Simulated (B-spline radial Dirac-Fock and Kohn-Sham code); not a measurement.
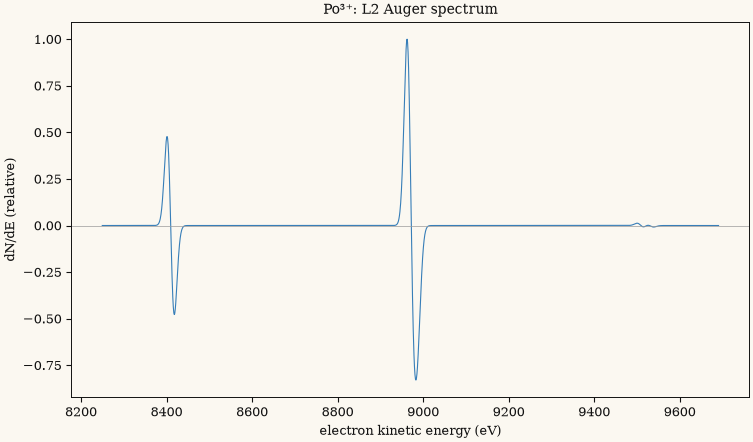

The Auger multiplet of an L2 hole with both final holes in M23, broadened by 20 eV full width and differentiated. Kinetic energies count from the vacuum level; very weak lines are left out. Lines are named by their largest jj component, which in light atoms can differ from the customary names. It refers to the ion Po³⁺, configuration [Xe] 4f14 5d10 6s2 6p1. Computed with a radial B-spline solver: Dirac–Fock ΔSCF energies in intermediate coupling of the two holes, Coulomb rates, valence shells as spectators.

Question: How wide is the L2 level from this decay?

Answer: 0.441 eV from this multiplet.

Question: Which line is strongest?

Answer: L2-M2M3 J=2 at 8.970 keV, 49 % of the multiplet.

Run time: the calculation behind this took 96 s on one thread of Intel Xeon Platinum 8259CL (Skylake/Cascade Lake). The host was shared with other jobs, which can slow a run.
